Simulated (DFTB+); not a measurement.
# Energy and gradient calculation, with input and output: CHF₃W

- system: CHF₃W (W(CH)F3)
- method: GFN1-xTB, R-SCC, dispersion built in (DFTB+ 25.1)

The geometry comes from this level: GFN2-xTB.

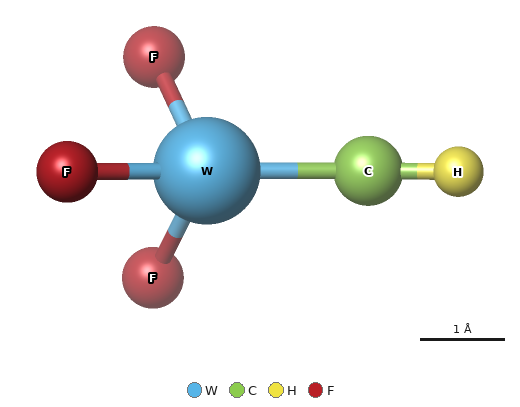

Fig. 1: The input geometry (ball-and-stick view, seen at a tilt). Sticks mark near contacts. Bond lengths as drawn: C–H 1.09 Å, C–W 1.95 Å and F–W 1.81 to 1.89 Å.

The input (dftb_in.hsd):
```
Geometry = GenFormat {
  <<< "mol.gen"
}

Hamiltonian = xTB {
  Method = "GFN1-xTB"
  MaxSCCIterations = 100
  Mixer = Anderson {}
  Filling = Fermi {
    Temperature [K] = 300
  }
}

Analysis {
  PrintForces = Yes
}

Options {
  WriteResultsTag = Yes
}

ParserOptions {
  ParserVersion = 14
}
```

File mol.gen:
```
6 C
W C H F
   1  1      0.416520      0.004640     -0.261690
   2  2     -0.241940     -0.028050      1.575360
   3  3     -0.276120     -0.048010      2.661350
   4  4      1.410120      0.032260     -1.770030
   5  4     -0.654530      1.335950     -1.079000
   6  4     -0.654050     -1.296790     -1.125990
```

Launch command:
```bash
dftb+ > dftb.out
```

Output:
```
|  DFTB+ development version (commit: a23bfb2)

Reading input file 'dftb_in.hsd'
Parser version: 14

--------------------------------------------------------------------------------

Processed input in HSD format written to 'dftb_pin.hsd'

Starting initialization...
--------------------------------------------------------------------------------
OpenMP threads:              1
Chosen random seed:          538217436
Current stacksize:           unlimited
Mode:                        Static calculation
Self consistent charges:     Yes
SCC-tolerance:                 0.100000E-04
Max. scc iterations:                    100
Shell resolved Hubbard:      Yes
Spin polarisation:           No
Nr. of up electrons:            16.000000
Nr. of down electrons:          16.000000
Periodic boundaries:         No
Electronic solver:           Relatively robust
Mixer:                       Anderson mixer
Mixing parameter:                  0.050000
Nr. of chrg. vectors to mix:              4
Max. SCC-cycles:                        100
tblite library version:      0.3.0
-> parametrization:          GFN1-xTB
-> repulsion:                Yes
-> dispersion:               Yes
-> halogen bonding:          Yes
-> electrostatics:           Yes
   -> isotropic:             Yes
   -> anisotropic:           No
   -> third-order:           Yes
Electronic temperature:              0.950045E-03 H      0.258520E-01 eV
Initial charges:             Set automatically (system chrg:   0.000E+00)
Included shells:             W:  d, s, p
                             C:  s, p
                             H:  s, s2
                             F:  s, p
Extra options:
                             Mulliken analysis
                             Force calculation
Force type                   original

--------------------------------------------------------------------------------

***  Geometry step: 0

 iSCC Total electronic   Diff electronic      SCC error
    1   -0.20236903E+02    0.00000000E+00    0.25719801E+01
    2   -0.20243624E+02   -0.20236903E+02    0.25002552E+01
    3   -0.20353150E+02   -0.67209901E-02    0.98860952E+00
    4   -0.20355736E+02   -0.10952636E+00    0.95301295E+00
    5   -0.20400050E+02   -0.25861725E-02    0.72616799E+00
    6   -0.20404375E+02   -0.44313401E-01    0.42067789E+00
    7   -0.20401328E+02   -0.43258195E-02    0.27484460E+00
    8   -0.20413004E+02    0.30471650E-02    0.35011768E-01
    9   -0.20413159E+02   -0.11676169E-01    0.37593328E-01
   10   -0.20413256E+02   -0.15460305E-03    0.34961565E-01
   11   -0.20413461E+02   -0.96567353E-04    0.12402760E-01
   12   -0.20413472E+02   -0.20495908E-03    0.94749098E-02
   13   -0.20413493E+02   -0.11205693E-04    0.44899646E-02
   14   -0.20413501E+02   -0.21276984E-04    0.38443846E-02
   15   -0.20413504E+02   -0.79115454E-05    0.32485493E-02
   16   -0.20413505E+02   -0.31708125E-05    0.27045810E-02
   17   -0.20413505E+02   -0.44355711E-06    0.18496455E-02
   18   -0.20413505E+02   -0.54921179E-06    0.16310769E-02
   19   -0.20413506E+02   -0.30349889E-06    0.10862402E-02
   20   -0.20413506E+02   -0.40784533E-06    0.10499136E-02
   21   -0.20413506E+02    0.24285562E-07    0.93636093E-03
   22   -0.20413506E+02   -0.92050811E-09    0.66113674E-03
   23   -0.20413506E+02   -0.89134609E-07    0.46175898E-03
   24   -0.20413506E+02   -0.57634278E-07    0.37565704E-03
   25   -0.20413506E+02   -0.24353767E-07    0.35704916E-03
   26   -0.20413506E+02   -0.68298114E-08    0.35070612E-03
   27   -0.20413506E+02   -0.28752432E-08    0.32231970E-03
   28   -0.20413506E+02   -0.13873976E-07    0.33133275E-03
   29   -0.20413506E+02   -0.23278588E-08    0.29125168E-03
   30   -0.20413506E+02    0.46137316E-09    0.20677976E-03
   31   -0.20413506E+02    0.40824233E-09    0.13986187E-03
   32   -0.20413506E+02   -0.43405635E-09    0.93536056E-04
   33   -0.20413506E+02   -0.55487348E-09    0.99173475E-04
   34   -0.20413506E+02   -0.57433169E-10    0.82146129E-04
   35   -0.20413506E+02   -0.61894667E-09    0.56055370E-04
   36   -0.20413506E+02   -0.77547924E-09    0.49157356E-04
   37   -0.20413506E+02   -0.12892443E-09    0.40841646E-04
   38   -0.20413506E+02   -0.29597658E-10    0.35690653E-04
   39   -0.20413506E+02   -0.97877262E-11    0.31548697E-04
   40   -0.20413506E+02   -0.91660013E-10    0.32464370E-04
   41   -0.20413506E+02   -0.79847240E-10    0.29238685E-04
   42   -0.20413506E+02   -0.15631940E-12    0.18337098E-04
   43   -0.20413506E+02   -0.74642514E-11    0.12839534E-04
   44   -0.20413506E+02   -0.51549875E-11    0.11329106E-04
   45   -0.20413506E+02   -0.27711167E-12    0.10920532E-04
   46   -0.20413506E+02    0.95887742E-11    0.10151818E-04
   47   -0.20413506E+02   -0.23874236E-11    0.66451414E-05

Total Energy:                      -20.3541203931 H         -553.8638 eV
Extrapolated to 0K:                -20.3541203931 H         -553.8638 eV
Total Mermin free energy:          -20.3541203931 H         -553.8638 eV
Force related energy:              -20.3541203931 H         -553.8638 eV

--------------------------------------------------------------------------------
--------------------------------------------------------------------------------
SCC                                    +       0.04 ( 86.0%)       0.09 ( 93.4%)
--------------------------------------------------------------------------------
Missing                                +       0.01 ( 14.0%)       0.01 (  6.6%)
Total                                  =       0.05 (100.0%)       0.09 (100.0%)
--------------------------------------------------------------------------------
```

File detailed.out:
```
Fermi distribution function

Calculation with static geometry

********************************************************************************
 iSCC Total electronic   Diff electronic      SCC error
   47   -0.20413506E+02   -0.23874236E-11    0.66451414E-05
********************************************************************************

 Total charge:     0.00000000

 Atomic gross charges (e)
 Atom           Charge
    1       1.79189946
    2      -0.63170148
    3       0.09842595
    4      -0.45604989
    5      -0.40129044
    6      -0.40128361

Nr. of electrons (up):     32.00000000
Atom populations (up)
 Atom       Population
    1       4.20810054
    2       4.63170148
    3       0.90157405
    4       7.45604989
    5       7.40129044
    6       7.40128361

l-shell populations (up)
 Atom Sh.   l       Population
    1   1   2       3.10631128
    1   2   0       0.31096547
    1   3   1       0.79082378
    2   1   0       1.31956795
    2   2   1       3.31213353
    3   1   0       0.89210694
    3   2   0       0.00946711
    4   1   0       1.81303499
    4   2   1       5.64301490
    5   1   0       1.82038098
    5   2   1       5.58090946
    6   1   0       1.82037335
    6   2   1       5.58091025

Orbital populations (up)
 Atom Sh.   l   m       Population  Label
    1   1   2  -2       0.81843196  d_xy
    1   1   2  -1       0.70118572  d_yz
    1   1   2   0       0.90092137  d_z2
    1   1   2   1       0.27826264  d_xz
    1   1   2   2       0.40750959  d_x2-y2
    1   2   0   0       0.31096547  s
    1   3   1  -1       0.24182049  p_y
    1   3   1   0       0.29631410  p_z
    1   3   1   1       0.25268919  p_x
    2   1   0   0       1.31956795  s
    2   2   1  -1       1.06191845  p_y
    2   2   1   0       1.16547528  p_z
    2   2   1   1       1.08473980  p_x
    3   1   0   0       0.89210694  s
    3   2   0   0       0.00946711  s2
    4   1   0   0       1.81303499  s
    4   2   1  -1       1.87700537  p_y
    4   2   1   0       1.87953172  p_z
    4   2   1   1       1.88647781  p_x
    5   1   0   0       1.82038098  s
    5   2   1  -1       1.82755932  p_y
    5   2   1   0       1.88957765  p_z
    5   2   1   1       1.86377250  p_x
    6   1   0   0       1.82037335  s
    6   2   1  -1       1.83070318  p_y
    6   2   1   0       1.88642138  p_z
    6   2   1   1       1.86378569  p_x

Fermi level:                        -0.3686886206 H          -10.0325 eV
Band energy:                       -18.0742155405 H         -491.8244 eV
TS:                                  0.0000000000 H            0.0000 eV
Band free energy (E-TS):           -18.0742155405 H         -491.8244 eV
Extrapolated E(0K):                -18.0742155405 H         -491.8244 eV
Input / Output electrons (q):     32.0000000000     32.0000000000

Energy H0:                         -20.5536583655 H         -559.2935 eV
Energy SCC:                          0.1401523545 H            3.8137 eV
Total Electronic energy:           -20.4135060110 H         -555.4798 eV
Repulsive energy:                    0.0608494562 H            1.6558 eV
Halogen correction energy:           0.0000000000 H            0.0000 eV
Total energy:                      -20.3541203931 H         -553.8638 eV
Extrapolated to 0:                 -20.3541203931 H         -553.8638 eV
Total Mermin free energy:          -20.3541203931 H         -553.8638 eV
Force related energy:              -20.3541203931 H         -553.8638 eV

Non-constrained calculation

SCC converged

Total Forces
    1     -0.100580202501     -0.000434507822      0.028157026802
    2      0.042474495335      0.001115293493     -0.066159613186
    3     -0.005132142366      0.000079256509     -0.002784152791
    4      0.031019159484      0.000102476130     -0.006136201185
    5      0.016117812252     -0.012860282981      0.023243533968
    6      0.016100877796      0.011997764670      0.023679406391

Maximal derivative component:        0.100580E+00 au

Dipole moment:    2.75678280   -0.00822306    0.40704035 au
Dipole moment:    7.00704350   -0.02090094    1.03459346 Debye
```

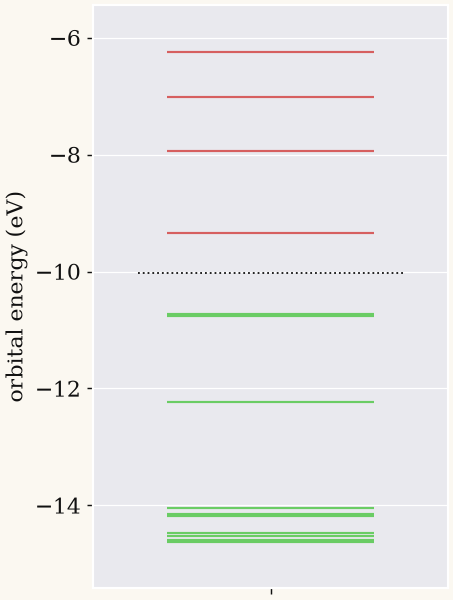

Fig. 2: Orbital energies near the frontier; the dotted line parts filled from empty levels, and levels within 0.02 eV of each other stand side by side. Highest filled −10.72 eV, lowest empty −9.34 eV, 1.38 eV apart.

Results in brief:

| quantity | value |
| --- | --- |
| outcome | converged |
| Mermin free energy | −20.354120 hartree |
| basis functions | 27 |
| largest force | 5.371 eV/Å |
| HOMO | −10.72 eV |
| LUMO | −9.34 eV |
| dipole moment | 7.08 D |
| hardware | 1 thread of Intel Xeon @ 2.50GHz (Skylake/Cascade Lake), 32 GiB of memory available, shared host |
| peak memory | 0.073 GiB |

Notes:

Settings noted for this run: mixer.

Run time: the DFTB+ run behind this (6 atoms in its input) needed 0.14 s (wall time) on one thread of Intel Xeon Platinum 8259CL (Skylake/Cascade Lake). The machine was shared with other jobs.
